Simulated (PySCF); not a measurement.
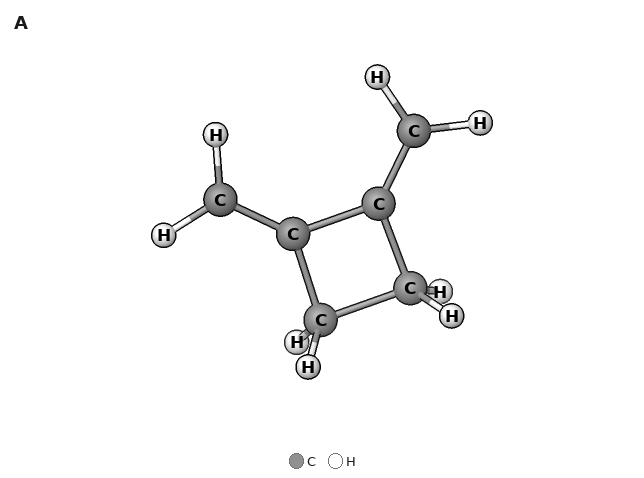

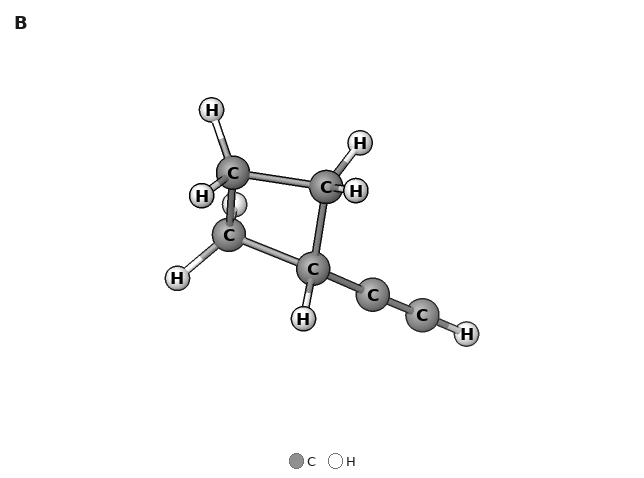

2 stationary structures of one formula. Geometries: PBE0-D3(BJ)/def2-SVP. Electronic energies: PBE0-D3(BJ)/def2-SVP (PySCF 2.14.0), without zero-point energy. No frequency run is at hand to confirm each as a minimum.

**How are they related?**

They are constitutional isomers of C6H8: A `C=C1CCC1=C`, B `C#CC1CCC1`.

**Rank them by energy, lowest first.**

A is lowest; B lies 17.3 kcal/mol above it.

Cost: of two timed runs behind this (PBE0-D3(BJ)/def2-SVP geometry optimisation; inputs of 14 atoms), the shorter took 23 s of wall time and the longer 46 s, on one thread (processor not recorded).
